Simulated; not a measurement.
# Where Y sits on Nb(110)

Y atoms on one face of a Nb(110) slab of four planes, one for every nine atoms of the outermost plane. The atoms were relaxed with PBE. Deeper planes are drawn paler.

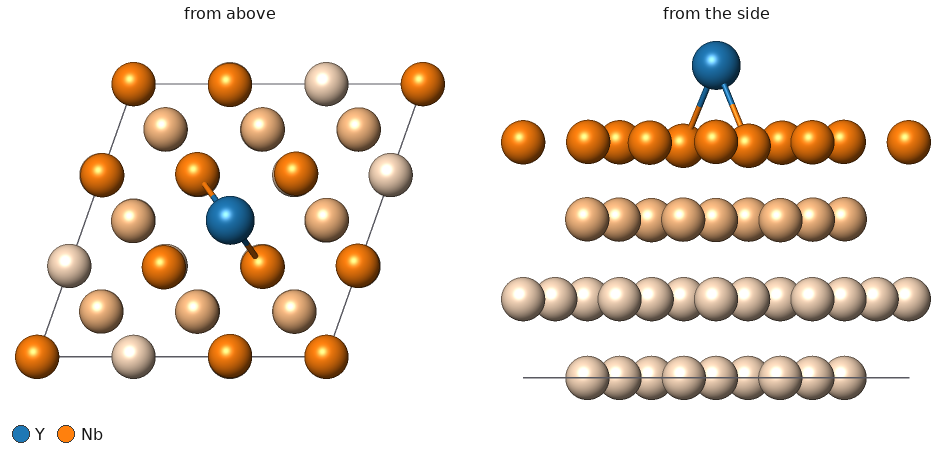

Each Y sits on a bridge between two atoms, 2.30 Å above the outermost plane of Nb, with Y–Nb distances of 2.92 Å. Whether another site would be lower in energy isn't told by this run.

The run (relaxation of atoms, PBE, YNb36, 37 atoms, k-mesh 4×4×1, cutoff 420 eV) took 27 min on 4 threads of Arm Neoverse V2, shared host.
